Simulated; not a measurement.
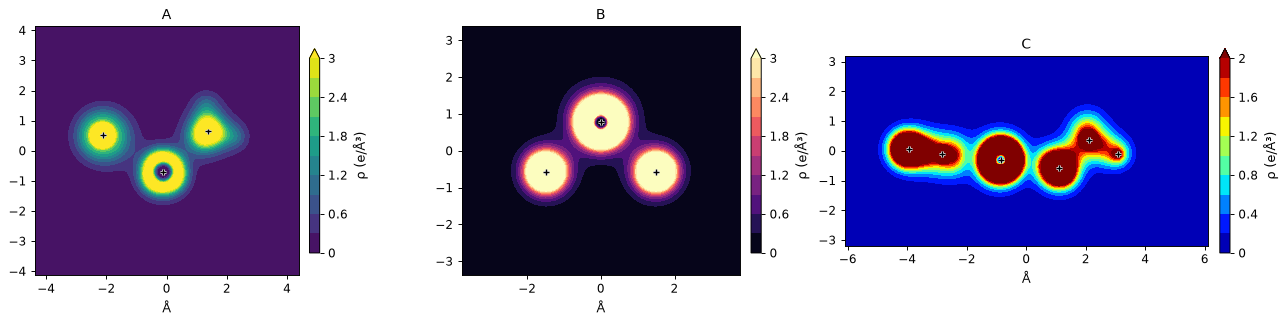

The electron density of 3 systems, each on a plane through atoms (crosses mark nuclei in the plane).

Method: RKS PBE0-D4/def2-TZVP.

System 1: Cl3H2NZr, the plane of atoms N2, Zr1 and Cl5. Geometry: PBE-D4/def2-SVP; core potentials replace the inner electrons of Zr.

```xyz
7

Zr    0.0159    0.0131   -0.7310
N     0.0183    0.0320    1.2721
H     0.7746   -0.3140    1.8760
H    -0.7587    0.3502    1.8653
Cl    2.2656   -0.0607   -1.4121
Cl   -1.1921    1.9082   -1.4306
Cl   -1.1235   -1.9288   -1.4398
```

System 2: BiF3, the plane of atoms F2, Bi1 and F4. Geometry: PBE-D4/def2-TZVP; core potentials replace the inner electrons of Bi.

```xyz
4

Bi   -0.0049    0.0047    0.7728
F     1.7367   -0.0300   -0.2468
F    -0.8411    1.5159   -0.2720
F    -0.8906   -1.4906   -0.2541
```

System 3: C2H3AgO2, the plane of atoms O4, C5 and H7. Geometry: B3LYP-D4/def2-SVP; core potentials replace the inner electrons of Ag; not at a stationary point (largest force 1.0 eV/Å).

```xyz
8

Ag   -0.0234   -0.6789    1.1073
C     0.0785   -0.8380    3.0781
O     0.1451   -0.8781    4.2079
O    -0.1379   -0.6051   -0.8519
C    -0.0368    0.5038   -1.6828
H    -0.8287    1.2670   -1.5103
H    -0.1336    0.1917   -2.7442
H     0.9369    1.0376   -1.6039
```

Match each panel to its system.

Panel A is system 1, Cl3H2NZr: the plane holds Zr, N and Cl. Zr–N (2.00 Å): ρ at the midpoint is about 0.9 e/Å³. Panel B is system 2, BiF3: the plane holds Bi and F. Bi–F (2.02 Å): ρ at the midpoint is about 0.84 e/Å³. Panel C is system 3, C2H3AgO2: the plane holds Ag, C, O and H. C–O (1.13 Å): ρ is about 4.2 e/Å³ halfway.

Timing: 3 timed runs behind this (PBE0-D4/def2-TZVP single point; inputs of 4 to 8 atoms) took 0.85 to 4.7 s of wall time each, on 2 to 4 threads of AMD EPYC 7R43 or Arm Neoverse V2. Launch command of the longest: `dft run in.yaml --threads 2 --pin off --events-out ev --progress --plain --max-ram 4352MiB`. The hosts were shared with other jobs. The program was a development build.
